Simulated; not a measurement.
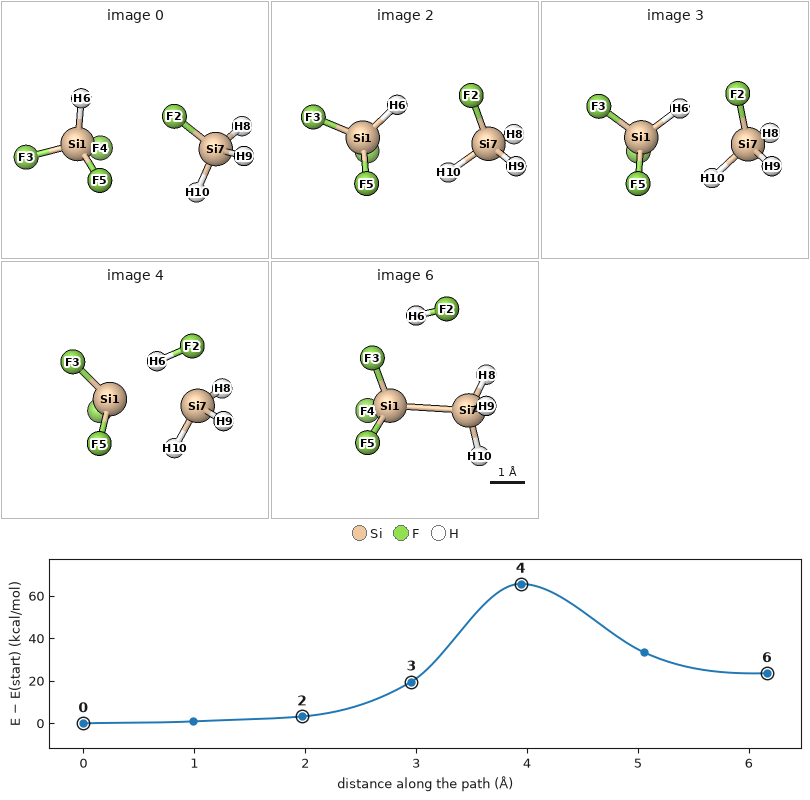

NEB run on Si₂H₄F₄, made up at the start of SiHF3 and SiH$_{3}$F. Images are numbered from 0 (start) to 6 (end). The picture is a ball-and-stick view, seen from a free direction.

These are results of an electronic-structure code, RKS PBE0-D4/def2-SVP, not measurements.

Input
```yaml
crystal:
  periodic: [false, false, false]
  atoms:
    - {symbol: Si, position_ang: [-0.932965, -1.779603, -0.157867]}
    - {symbol: F, position_ang: [1.254402, 0.264447, -0.157730]}
    - {symbol: F, position_ang: [-2.052692, -2.888926, -0.165432]}
    - {symbol: F, position_ang: [-0.956202, -1.101113, 1.263681]}
    - {symbol: F, position_ang: [-1.338869, -0.697467, -1.228130]}
    - {symbol: H, position_ang: [0.363025, -2.379348, -0.454128]}
    - {symbol: Si, position_ang: [0.972225, 1.815987, 0.158418]}
    - {symbol: H, position_ang: [1.734914, 2.173788, 1.376303]}
    - {symbol: H, position_ang: [1.437826, 2.604062, -1.005739]}
    - {symbol: H, position_ang: [-0.481563, 1.988174, 0.370523]}
basis:
  gaussian: {orbitals: def2-SVP}
hamiltonian: {xc: pbe0, dispersion: d4}
neb:
  images: 5
  climbing: true
  max_iterations: 40
  initial_path: idpp
  final_atoms:
    - {symbol: Si, position_ang: [-1.055247, -0.667458, 0.040596]}
    - {symbol: F, position_ang: [2.410056, -0.866535, -0.482947]}
    - {symbol: F, position_ang: [-0.078090, -1.892689, -0.291234]}
    - {symbol: F, position_ang: [-1.793641, -1.068592, 1.378381]}
    - {symbol: F, position_ang: [-2.137473, -0.668706, -1.110313]}
    - {symbol: H, position_ang: [1.744949, -1.511767, -0.490561]}
    - {symbol: Si, position_ang: [0.077176, 1.361803, 0.210278]}
    - {symbol: H, position_ang: [1.061827, 1.269416, 1.312152]}
    - {symbol: H, position_ang: [0.723624, 1.659061, -1.088134]}
    - {symbol: H, position_ang: [-0.953081, 2.385466, 0.521682]}
```

Launched with:
```bash
dft run in.yaml --threads 8 --pin off --events-out ev --progress --plain --max-ram 19148MiB
```

Q: Describe the mechanism and the energy profile.

A: The highest point, image 4, lies 65.7 kcal/mol above the start and 42.1 kcal/mol above the end; the end is at +23.6 kcal/mol relative to the start. Breaking: F2–Si7 (1.61 → 1.92 at the top → 3.30 Å), Si1–H6 (1.46 → 1.84 at the top → 2.97 Å). Forming: F2–H6 (2.81 → 1.15 at the top → 0.93 Å), Si1–Si7 (4.08 → 2.60 at the top → 2.33 Å). The band converged in 16 iterations. The largest component of the band force went from 5.4 to 0.038 eV/Å. The climbing image converged on the top of the path. The largest force component is 1.06 eV/Å at the start and 0.94 eV/Å at the end; unless such forces sit on atoms held in place, that end is no minimum, and the barrier measured from it can be far off.

Limits of the set-up: the start holds two separate molecules, 2.8 Å apart at their closest, whose relative position is a soft coordinate.

Cost: 2.4 min on 8 threads of Arm Neoverse N1, on a shared host.
